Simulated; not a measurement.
# Atoms in TiO₂

TiO₂ in the monoclinic space group P2₁/c, a = 4.781 Å, b = 4.862 Å, c = 5.002 Å and β = 100.1°. Cell and atoms were relaxed with PBEsol.

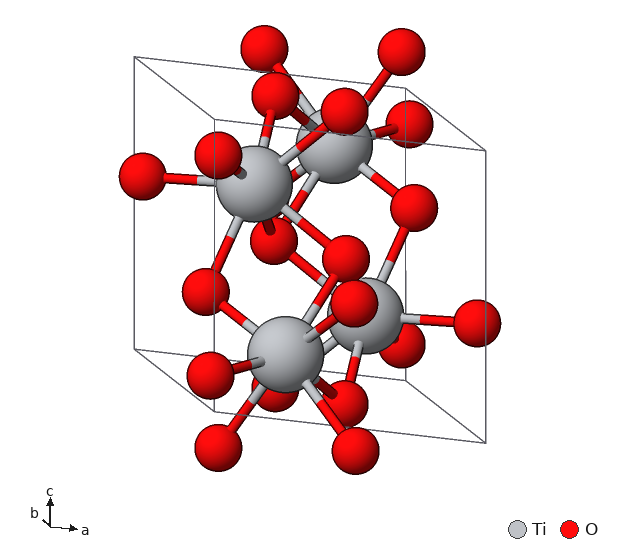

Thin lines mark the conventional cell. Atoms beyond the cell are drawn where they complete the neighbours of those inside.

Each Ti has seven O neighbours, 1.87–2.19 Å away. Taken together, the bonds run through the whole crystal in three dimensions.

The conventional cell holds 4 formula units in 114.5 Å³, which makes a density of 4.63 g/cm³. The structure was constructed for the calculation and doesn't come from an experiment.

Run time: 1.7 min on 8 threads of Arm Neoverse V1, shared host (cell relaxation, PBEsol, TiO2, 12 atoms, k-mesh 6×6×6, cutoff 420 eV).
